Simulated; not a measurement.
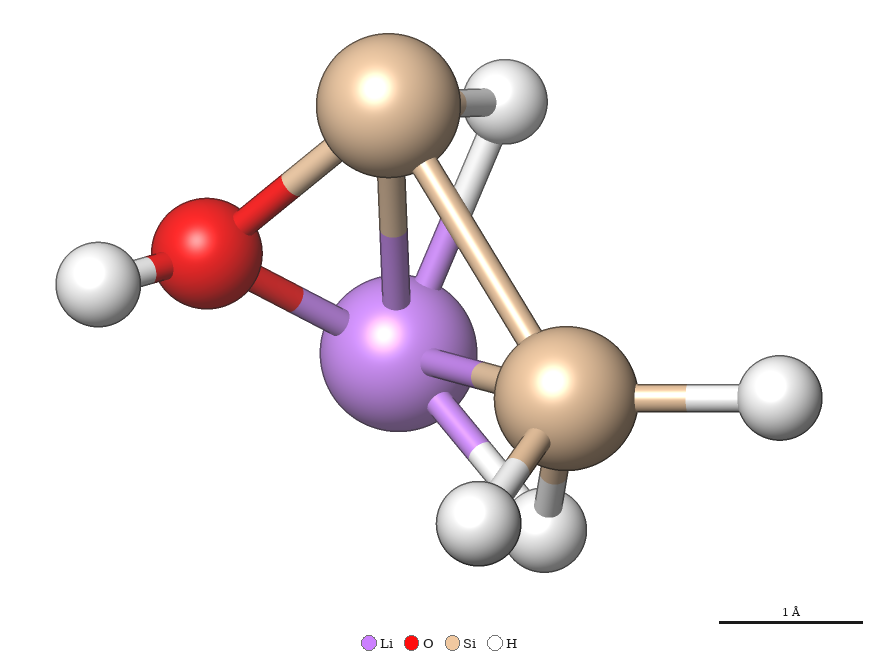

The picture shows the input geometry.

The calculation was set up as follows.

```yaml
crystal:
  periodic: [false, false, false]
  atoms:
    - {symbol: Li, position_ang: [0.445506, 0.592005, -1.717029]}
    - {symbol: O, position_ang: [-0.871457, 1.517197, -0.951769]}
    - {symbol: Si, position_ang: [0.094740, 1.422882, 0.645938]}
    - {symbol: Si, position_ang: [0.219890, -1.010083, 0.370996]}
    - {symbol: H, position_ang: [1.409520, 1.479240, -0.246055]}
    - {symbol: H, position_ang: [-1.830286, 1.540384, -0.799430]}
    - {symbol: H, position_ang: [1.343199, -1.828559, 0.965719]}
    - {symbol: H, position_ang: [-1.066715, -1.752708, 0.648288]}
    - {symbol: H, position_ang: [0.375987, -1.265853, -1.162245]}
basis:
  gaussian: {orbitals: def2-TZVP}
hamiltonian: {xc: pbe0, dispersion: d4}
relax: {f_tol: 0.005, max_steps: 200}
```

Command:

```sh
dft run in.yaml --threads 2 --pin off --events-out ev --progress --plain --max-ram 4352MiB
```

Result (its end):

```
mean field -18081.36150174 eV, -664.4777792021 hartree, gradient 1.6e-5 eV, S^2 0.000000; 1 other end points of the search recorded, 0 dependent functions left out
the calculation of the forces begins
reference -18081.36154502 eV, -664.4777807926 hartree; 22, 22 occupied and 127, 127 virtual orbitals, 1036 factors
Total energy: -18081.51816454 eV, -664.4835364536 hartree
Atom 0 at     0.431881     0.565009    -1.696505 Å, force     0.001737    -0.001810    -0.001892 eV/Å
Atom 1 at    -0.861004     1.538026    -0.945587 Å, force    -0.002689    -0.000355     0.000127 eV/Å
Atom 2 at     0.050007     1.379192     0.618106 Å, force     0.001444     0.000510     0.002312 eV/Å
Atom 3 at     0.208409    -1.025659     0.353722 Å, force    -0.000860     0.001467    -0.002286 eV/Å
Atom 4 at     1.378654     1.441817    -0.207507 Å, force    -0.000285     0.000616     0.000555 eV/Å
Atom 5 at    -1.800414     1.669115    -0.831815 Å, force     0.000995     0.000116     0.000402 eV/Å
Atom 6 at     1.373846    -1.746695     0.944482 Å, force    -0.000151     0.000688    -0.000210 eV/Å
Atom 7 at    -1.014491    -1.817720     0.675966 Å, force    -0.000378    -0.000489     0.000013 eV/Å
Atom 8 at     0.353496    -1.308581    -1.156450 Å, force     0.000188    -0.000743     0.000979 eV/Å
Dipole moment:    -0.064019    -0.066745    -0.916951 e Å
```

Run time: the PBE0-D4/def2-TZVP run behind this (9 atoms in its input) took 38 s of wall time on 2 threads of Arm Neoverse V1. The host was shared, so the time is rough. The program was a development build.
